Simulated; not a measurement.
## Run report: Re, geometry relaxation

The run: geometry relaxation of Re (P6₃/mmc, 2 atoms in the cell). Method and program: DFT, PBEsol, PAW with the program's default frozen-core files, scalar-relativistic, no spin polarisation.

Its volume is 0.75 times that of the source entry. It belongs to a series of runs on one base structure; here: shape and atoms relaxed at 0.75 of the volume.

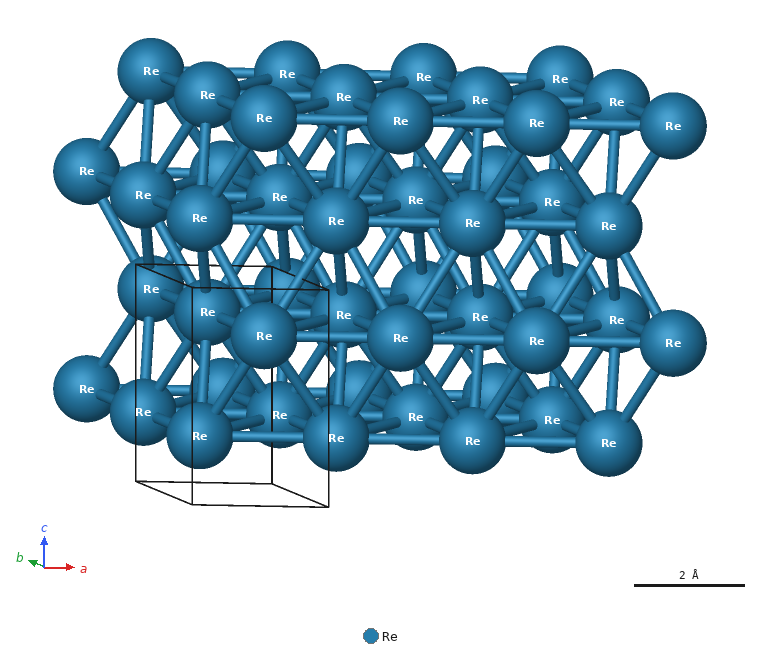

*The input geometry (ball-and-stick view of the cell of the calculation, repeated 4 × 3 × 2, seen slightly off an axis). An atom can appear more than once, as a periodic image.*

Near neighbours in the periodic cell (some may lie outside the picture): Re has 12 Re at 2.48 to 2.50 Å.

Summary:

- outcome: converged
- space group (tolerance 0.01 Å): P6₃/mmc (194)
- electrons treated: 30
- free energy: −21470.8314 eV
- Fermi energy: 33.387 eV
- pressure: 207.22 GPa
- final volume: 21.83 Å³
- largest force (length of the vector) at the end: under 0.001 eV/Å
- final cell: a = 2.500 Å, b = 2.500 Å, c = 4.033 Å, α = 90.00°, β = 90.00°, γ = 120.00°
- hardware: 1 thread of Arm Neoverse V1, 112 GiB of memory available, shared host
- wall time: 18 s
- peak memory: 0.36 GiB

Spin–orbit coupling is left out, which matters for Re. The cell is under a pressure of 207 GPa at this level, so it is not at its equilibrium volume.

The input:
```yaml
crystal:
  lattice:
    - [2.499079283, 0.0, 0.0]
    - [-1.2495396415, 2.1642661451, 0.0]
    - [0.0, 0.0, 4.0365051408]
  atoms:
    - { symbol: Re, position: [0.3333333333, 0.6666666667, 0.25] }
    - { symbol: Re, position: [0.6666666667, 0.3333333333, 0.75] }
kpoints:
  mp_grid: { grid: [18, 18, 10] }
scf:
  occupations: { method: fermi_dirac, width: 0.05 }
hamiltonian:
  xc: pbesol
  pseudopotentials: { kind: paw }
output:
  forces: true
  stress: true
relax:
  f_tol: 0.005
  max_steps: 30
  cell: { stress_tol: 0.15, fix: [volume] }
```

Command:
```bash
dft run input.yaml --threads 1 --pin off --max-ram 2048MiB --backend cpu --events-out ev --progress --plain --runs-dir out
```

Output:
```
Engine: dft, aarch64-unknown-linux-gnu
Pseudopotentials: kind: paw
Pseudopotential: Re, paw, valence charge 15, recommended cutoff 420 eV (normal), Re.paw
Functional definition: PBEsol
  exchange = pbesol_x
  correlation = pbesol_c
Crystal: 2 atoms, lattice volume = 21.832 Å³
Basis set: ecut = 420 eV, 403 PW (Γ), exchange–correlation on 36×36×54 points (8 copies of the dense FFT grid, shifted against one another)
Bands: 19, of which v1, the nominal top of the filled ones, is band 15 counted from 1 (14 counted from 0)
Symmetry: 24 space group operations
Space group: P63/mmc (ITA 194), of the structure as read, at distance tolerance 2.8e-5 Å
k-points: 222 of 3240
Non-local potential: Re, projectors of the file, l = 0: 3, l = 1: 2, l = 2: 2, l = 3: 1
PAW form: soft (Blöchl's): semilocal exchange-correlation on the pseudo side does not see the compensation charge
PAW frozen core: Re, regenerated for the run's functional, and the local potential with it (the file was generated under x = pbe(κ = 0.804, μ = 0.2195149727645171), c = pbe(β = 0.06672455060314922))
PAW one-centre angular grid: Re, 590 points (default); XC on 64 Gauss nodes
Initial density: superposition of atomic densities (neutral atoms: chi_scale 0, normalization atom), corrected by the library's trained network
Initial wavefunctions: pseudopotential atomic-orbital guess
Functional: x = pbesol(κ = 0.804, μ = 0.12345679012345678), c = pbesol(β = 0.046)
SCF iter   1: F=—  HF=-21470.831980 eV  |F-HF|=—  |Δ(HF+E_count)|=         —  Δρ=1.15e-2  dr2=8.89e-3  ethr=1.77e-3  ⟨swp⟩=5.7  Hψ=20483  notcnv=0
preconditioner: auto → none  [metal: Δε(μ)=0.007 eV  Ē_g=8.736 eV  σ=0.050 eV  W_gap=0.03  n_scr=2 (ndim 8)  ℏωp=29.7 eV  f_vac=0.000  D(μ)=1.02/eV (n_scr^D=2)  sad-step TF]
SCF iter   2: F=—  HF=-21470.831190 eV  |F-HF|=—  |Δ(HF+E_count)|=   7.90e-4  Δρ=6.55e-3  dr2=2.94e-3  ethr=2.96e-5  ⟨swp⟩=1.1  Hψ=6058  notcnv=0
SCF iter   3: F=—  HF=-21470.831349 eV  |F-HF|=—  |Δ(HF+E_count)|=   1.58e-4  Δρ=4.67e-4  dr2=2.81e-5  ethr=9.81e-6  ⟨swp⟩=1.9  Hψ=6325  notcnv=0
SCF iter   4: F=—  HF=-21470.831337 eV  |F-HF|=—  |Δ(HF+E_count)|=   1.22e-5  Δρ=9.19e-5  dr2=4.08e-7  ethr=9.35e-8  ⟨swp⟩=2.0  Hψ=7259  notcnv=0
iter 5 did not close the SCF: its close was put off for the readings that it lacked (scf_convergence_deferred on its scf_iter line)
SCF iter   5: F=-21470.831335 eV  HF=-21470.831335 eV  |F-HF|=1.27e-8  |Δ(HF+E_count)|=   1.05e-6  Δρ=1.01e-5  dr2=1.43e-8  ethr=1.36e-9  ⟨swp⟩=1.7  Hψ=6003  notcnv=0
SCF iter   6: F=-21470.831335 eV  HF=-21470.831335 eV  |F-HF|=2.69e-10  |Δ(HF+E_count)|=   8.14e-9  Δρ=1.73e-6  dr2=4.01e-10  ethr=4.75e-11  ⟨swp⟩=2.0  Hψ=14565  notcnv=0
SCF 1 converged in 6 iterations: F = -21470.831335 eV  dr2 = 4.01e-10
  greatest PAW one-centre occupation: 1.000 electrons in one spin orbital (limit 2), on the Re atom at site 1 (counted from 0), in its partial waves of l = 0
relax step   1: F+E_penalty+E_count = -21470.83133545 eV  Δ(F+E_penalty+E_count) = +0.000e0 eV  max|allowed force component| = 7.633e-17 eV/Å  Δτ_max = 0.0000 Å  P = +207.242 GPa  Ω = 21.832 Å³  fix = [volume]  reactions: volume +207.242 GPa  (6 SCF iters, dr2 threshold 1.00e-7 eV, accepted)
Initial density: handed on by an earlier stage of this run
Initial wavefunctions: those handed on with the density
iter 1 solved again at ethr=4.44e-8 eV; its pass at ethr=3.10e-3 eV (dr2=1.33e-5 eV) is discarded
SCF iter   1: F=—  HF=-21470.831374 eV  |F-HF|=—  |Δ(HF+E_count)|=         —  Δρ=3.96e-4  dr2=2.17e-5  ethr=4.44e-8  ⟨swp⟩=3.0  Hψ=22677  notcnv=0
preconditioner: auto → none  [metal: Δε(μ)=0.006 eV  Ē_g=8.725 eV  σ=0.050 eV  W_gap=0.03  n_scr=2 (ndim 8)  ℏωp=29.7 eV  f_vac=0.000  D(μ)=1.04/eV (n_scr^D=8)]
SCF iter   2: F=—  HF=-21470.831370 eV  |F-HF|=—  |Δ(HF+E_count)|=   4.20e-6  Δρ=1.32e-4  dr2=1.54e-6  ethr=4.44e-8  ⟨swp⟩=2.4  Hψ=6584  notcnv=0
iter 3 did not close the SCF: its close was put off for the readings that it lacked (scf_convergence_deferred on its scf_iter line)
SCF iter   3: F=-21470.831370 eV  HF=-21470.831370 eV  |F-HF|=4.53e-9  |Δ(HF+E_count)|=   4.87e-7  Δρ=2.84e-5  dr2=4.11e-8  ethr=5.15e-9  ⟨swp⟩=2.5  Hψ=6217  notcnv=0
iter 4 did not close the SCF: its close was put off for the readings that it lacked (scf_convergence_deferred on its scf_iter line)
SCF iter   4: F=-21470.831370 eV  HF=-21470.831370 eV  |F-HF|=5.46e-11  |Δ(HF+E_count)|=   3.73e-9  Δρ=9.34e-7  dr2=8.38e-11  ethr=1.37e-10  ⟨swp⟩=1.2  Hψ=4360  notcnv=0
iter 5 did not close the SCF: its close was put off for the readings that it lacked (scf_convergence_deferred on its scf_iter line)
SCF iter   5: F=-21470.831370 eV  HF=-21470.831370 eV  |F-HF|=1.09e-11  |Δ(HF+E_count)|=  1.46e-11  Δρ=2.62e-7  dr2=4.62e-12  ethr=1.00e-12  ⟨swp⟩=2.7  Hψ=7737  notcnv=0
SCF iter   6: F=-21470.831370 eV  HF=-21470.831370 eV  |F-HF|=7.28e-12  |Δ(HF+E_count)|=  1.82e-11  Δρ=4.52e-8  dr2=7.77e-14  ethr=1.00e-12  ⟨swp⟩=1.0  Hψ=9324  notcnv=0
SCF 2 converged in 6 iterations: F = -21470.831370 eV  dr2 = 7.77e-14
relax step   2: F+E_penalty+E_count = -21470.83136951 eV  Δ(F+E_penalty+E_count) = -3.406e-5 eV  max|allowed force component| = 1.365e-16 eV/Å  Δτ_max = 0.0000 Å  P = +207.208 GPa  Ω = 21.832 Å³  energy of the carried Pulay correction = +5.765e-7 eV  fix = [volume]  reactions: volume +207.208 GPa  (6 SCF iters, dr2 threshold 2.00e-7 eV, accepted)
iter 1 solved again at ethr=8.46e-9 eV; its pass at ethr=3.10e-3 eV (dr2=2.54e-6 eV) is discarded
SCF iter   1: F=—  HF=-21470.831414 eV  |F-HF|=—  |Δ(HF+E_count)|=         —  Δρ=1.72e-4  dr2=4.08e-6  ethr=8.46e-9  ⟨swp⟩=3.0  Hψ=22659  notcnv=0
preconditioner: auto → none  [metal: Δε(μ)=0.006 eV  Ē_g=8.725 eV  σ=0.050 eV  W_gap=0.03  n_scr=2 (ndim 8)  ℏωp=29.7 eV  f_vac=0.000  D(μ)=1.03/eV (n_scr^D=8)]
SCF iter   2: F=—  HF=-21470.831416 eV  |F-HF|=—  |Δ(HF+E_count)|=   2.71e-6  Δρ=5.74e-5  dr2=2.91e-7  ethr=8.46e-9  ⟨swp⟩=2.4  Hψ=6621  notcnv=0
iter 3 did not close the SCF: its close was put off for the readings that it lacked (scf_convergence_deferred on its scf_iter line)
SCF iter   3: F=-21470.831416 eV  HF=-21470.831416 eV  |F-HF|=8.69e-10  |Δ(HF+E_count)|=   9.19e-8  Δρ=1.23e-5  dr2=7.72e-9  ethr=9.71e-10  ⟨swp⟩=2.5  Hψ=6291  notcnv=0
iter 4 did not close the SCF: its close was put off for the readings that it lacked (scf_convergence_deferred on its scf_iter line)
SCF iter   4: F=-21470.831416 eV  HF=-21470.831416 eV  |F-HF|=7.28e-12  |Δ(HF+E_count)|=  7.39e-10  Δρ=3.94e-7  dr2=1.46e-11  ethr=2.57e-11  ⟨swp⟩=1.2  Hψ=4368  notcnv=0
iter 5 did not close the SCF: its close was put off for the readings that it lacked (scf_convergence_deferred on its scf_iter line)
SCF iter   5: F=-21470.831416 eV  HF=-21470.831416 eV  |F-HF|=1.09e-11  |Δ(HF+E_count)|=  7.28e-12  Δρ=1.08e-7  dr2=9.20e-13  ethr=1.00e-12  ⟨swp⟩=1.4  Hψ=4410  notcnv=0
iter 6 did not close the SCF: its close was put off for the readings that it lacked (scf_convergence_deferred on its scf_iter line)
SCF iter   6: F=-21470.831416 eV  HF=-21470.831416 eV  |F-HF|=7.28e-12  |Δ(HF+E_count)|=    0.00e0  Δρ=2.64e-8  dr2=3.29e-14  ethr=1.00e-12  ⟨swp⟩=1.0  Hψ=4218  notcnv=0
SCF iter   7: F=-21470.831416 eV  HF=-21470.831416 eV  |F-HF|=1.09e-11  |Δ(HF+E_count)|=  2.55e-11  Δρ=6.10e-9  dr2=7.28e-15  ethr=1.00e-12  ⟨swp⟩=1.0  Hψ=9324  notcnv=0
SCF 3 converged in 7 iterations: F = -21470.831416 eV  dr2 = 7.28e-15
relax step   3: F+E_penalty+E_count = -21470.83141639 eV  Δ(F+E_penalty+E_count) = -4.688e-5 eV  max|allowed force component| = 8.327e-17 eV/Å  Δτ_max = 0.0000 Å  P = +207.221 GPa  Ω = 21.832 Å³  energy of the carried Pulay correction = +3.272e-7 eV  fix = [volume]  reactions: volume +207.221 GPa  (7 SCF iters, dr2 threshold 2.00e-7 eV, accepted)
Initial wavefunctions: pseudopotential atomic-orbital guess (no wavefunctions were taken with the density)
iter 1 solved again at ethr=1.07e-8 eV; its pass at ethr=3.10e-3 eV (dr2=3.20e-6 eV) is discarded
SCF iter   1: F=—  HF=-21470.831412 eV  |F-HF|=—  |Δ(HF+E_count)|=         —  Δρ=4.34e-6  dr2=5.07e-10  ethr=1.07e-8  ⟨swp⟩=3.5  Hψ=31714  notcnv=0
preconditioner: auto → none  [metal: Δε(μ)=0.007 eV  Ē_g=8.725 eV  σ=0.050 eV  W_gap=0.03  n_scr=2 (ndim 8)  ℏωp=29.7 eV  f_vac=0.000  D(μ)=1.03/eV (n_scr^D=8)]
iter 2 did not close the SCF: its close was put off for the readings that it lacked (scf_convergence_deferred on its scf_iter line)
SCF iter   2: F=-21470.831416 eV  HF=-21470.831416 eV  |F-HF|=2.18e-11  |Δ(HF+E_count)|=   4.31e-6  Δρ=2.04e-6  dr2=1.03e-10  ethr=1.69e-12  ⟨swp⟩=2.9  Hψ=8481  notcnv=0
iter 3 did not close the SCF: its close was put off for the readings that it lacked (scf_convergence_deferred on its scf_iter line)
SCF iter   3: F=-21470.831416 eV  HF=-21470.831416 eV  |F-HF|=0.00e0  |Δ(HF+E_count)|=  2.55e-11  Δρ=2.76e-7  dr2=5.72e-12  ethr=1.00e-12  ⟨swp⟩=1.0  Hψ=4218  notcnv=0
iter 4 did not close the SCF: its close was put off for the readings that it lacked (scf_convergence_deferred on its scf_iter line)
SCF iter   4: F=-21470.831416 eV  HF=-21470.831416 eV  |F-HF|=7.28e-12  |Δ(HF+E_count)|=  7.28e-12  Δρ=6.50e-8  dr2=1.88e-13  ethr=1.00e-12  ⟨swp⟩=1.0  Hψ=4218  notcnv=0
iter 5 did not close the SCF: its close was put off for the readings that it lacked (scf_convergence_deferred on its scf_iter line)
SCF iter   5: F=-21470.831416 eV  HF=-21470.831416 eV  |F-HF|=3.64e-12  |Δ(HF+E_count)|=    0.00e0  Δρ=9.60e-9  dr2=1.49e-14  ethr=1.00e-12  ⟨swp⟩=1.0  Hψ=4218  notcnv=0
SCF iter   6: F=-21470.831416 eV  HF=-21470.831416 eV  |F-HF|=7.28e-12  |Δ(HF+E_count)|=  7.28e-12  Δρ=1.75e-9  dr2=3.12e-16  ethr=1.00e-12  ⟨swp⟩=1.4  Hψ=9471  notcnv=0
SCF 4 converged in 6 iterations: F = -21470.831416 eV  dr2 = 3.12e-16
relax step   4: F+E_penalty+E_count = -21470.83141600 eV  Δ(F+E_penalty+E_count) = +3.907e-7 eV  max|allowed force component| = 5.551e-17 eV/Å  Δτ_max = 0.0000 Å  P = +207.221 GPa  Ω = 21.832 Å³  fix = [volume]  reactions: volume +207.221 GPa  stress off target by 1.36e-3 GPa on what of the cell is left free  SCF on the basis re-selected at this cell (its energy is not comparable with the rows above)  (6 SCF iters)
```

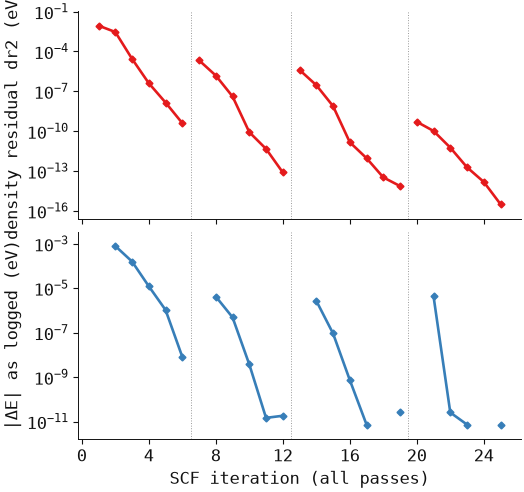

*Convergence of the self-consistent field: density residual dr2 and size of the energy change against the SCF iteration. The dotted lines part the SCF passes of the relaxation: geometry steps, rejected trials and re-solves on a re-selected basis.*

The passes take 6, 6, 7 and 6 iterations.

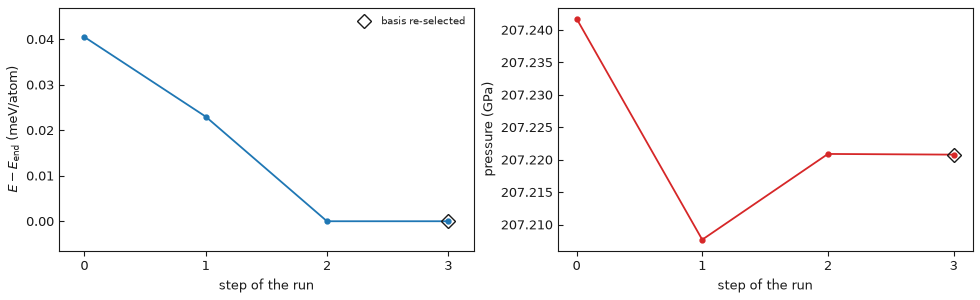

*Progress of the relaxation, step by step (the first geometry is step 0 here and step 1 in the log).*

The atoms keep their places relative to the cell (all moves are under 0.005 Å). The space group stays P6_3/mmc (No. 194). Over 2 geometry steps the energy falls by next to nothing (0.0 meV per atom). All forces vanish by symmetry, so only the cell relaxes. Pressure: 207.24 GPa at the start and 207.22 GPa at the end. A last SCF at the same geometry on a re-selected plane-wave basis shifts the energy by next to nothing (0.0 meV per atom). (Atoms are counted from 1 in the order of the input.)

```
basis re-selected at this cell: Δ(F+E_penalty+E_count) = +3.907e-7 eV, ΔP = -0.000 GPa vs the last step (what re-selecting the basis moved, of the pressure what is left beyond the Pulay correction that the steps carried, after the strain that the cell walked since its last selection, with what the two solves' SCF thresholds leave and, on support functions, any second-order correction that the steps lacked; it is no measure of the basis error at this ecutwfc). This SCF's stress stands 1.36e-3 GPa from its target on what of the cell is left free (relax.cell.stress_tol is 1.50e-1 GPa) and its largest allowed force component is 5.55e-17 eV/Å (relax.f_tol is 5.00e-3 eV/Å): within both
SCF converged after 6 iterations
Free energy (F): -21470.831416 eV
Harris-Foulkes:  -21470.831416 eV  (|F-HF|=7.28e-12)
Internal energy: -21470.822624 eV  (E = F + TS)
E sigma→0 (E₀):  -21470.827020 eV
Entropy (-TS):   -0.008792 eV (-4.396 meV/atom)
Fermi energy:    33.387377 eV
--- Per-component energies (eV) ---
  E_band       = 121.119716
  E_kinetic    = 1133.382120
  E_local      = -1020.609987  (includes V_loc(G=0)·N_el)
  E_nonlocal   = 103.063725
  E_hartree    = 415.233516
  E_xc         = -818.378200
  E_vxc        = -628.361429  (∫ρ·V_xc dr)
  E_paw        = -17065.817531  (= ΣΔE_a)
  E_vpaw       = -296.821603  (= ΣTr[D̂ρ^β])
  E_aug_tail   = -0.000141  (compensation charges beyond the density's cutoff)
  E_ewald      = -4218.162649
  E_core_change = 0.466523  (= ΣΔE_core)
  E_smearing   = -0.008792  (= −TS)
  E_closure    = 0.000000  (closes the sum)
  Σ components = -21470.831416   (vs F -21470.831416, Δ=0.00e0)
--- Forces (eV/Å), atoms counted from 1 ---
  atom   1  Re    -0.00000000     0.00000000     0.00000000
  atom   2  Re     0.00000000    -0.00000000    -0.00000000
  max |Σ_I F_I| component: 3.70e-17 eV/Å
--- Stress (GPa, compression-positive) ---
      207.220104       0.000000       0.000000
        0.000000     207.220104      -0.000000
        0.000000      -0.000000     207.222143
  P = ⅓ Tr σ = 207.2208 GPa (2072.208 kbar)
--- Relaxed structure (3 steps of the walk, 3 accepted, 1 SCFs on fresh bases) ---
  F+E_penalty+E_count = -21470.83141600 eV   max|allowed force component| = 5.551e-17 eV/Å   (the final SCF, on the basis selected at the relaxed cell)
  cell:  # Å, volume = 21.8321 Å³
    - [2.5001035457048477, 0.0, 0.0]
    - [-1.2500517728524239, 2.1651531826719475, 0.0]
    - [0.0, 0.0, 4.033198401860937]
  atoms:
    - { symbol: Re, position: [0.3333333333333333, 0.6666666666666666, 0.25000000000000006] }
    - { symbol: Re, position: [0.6666666666666666, 0.3333333333333333, 0.7500000000000002] }
```

Trajectory as extended XYZ (Å, eV, eV/Å), 4 frames, from step=1 to step=4:
```
2
Lattice="2.4991 0.0000 0.0000 -1.2495 2.1643 0.0000 0.0000 0.0000 4.0365" Properties=species:S:1:pos:R:3:forces:R:3 step=1 energy=-21470.83133 pressure_GPa=207.24
Re    0.0000    1.4428    1.0091    0.0000   0.0000   0.0000
Re    1.2495    0.7214    3.0274    0.0000   0.0000   0.0000
2
Lattice="2.5009 0.0000 0.0000 -1.2504 2.1658 0.0000 0.0000 0.0000 4.0307" Properties=species:S:1:pos:R:3:forces:R:3 step=2 energy=-21470.83137 pressure_GPa=207.21
Re    0.0000    1.4439    1.0077    0.0000   0.0000   0.0000
Re    1.2504    0.7219    3.0230    0.0000   0.0000   0.0000
2
Lattice="2.5001 0.0000 0.0000 -1.2501 2.1652 0.0000 0.0000 0.0000 4.0332" Properties=species:S:1:pos:R:3:forces:R:3 step=3 energy=-21470.83142 pressure_GPa=207.22
Re    0.0000    1.4434    1.0083    0.0000   0.0000   0.0000
Re    1.2501    0.7217    3.0249    0.0000   0.0000   0.0000
2
Lattice="2.5001 0.0000 0.0000 -1.2501 2.1652 0.0000 0.0000 0.0000 4.0332" Properties=species:S:1:pos:R:3:forces:R:3 step=4 energy=-21470.83142 pressure_GPa=207.22
Re    0.0000    1.4434    1.0083    0.0000   0.0000   0.0000
Re    1.2501    0.7217    3.0249    0.0000   0.0000   0.0000
```
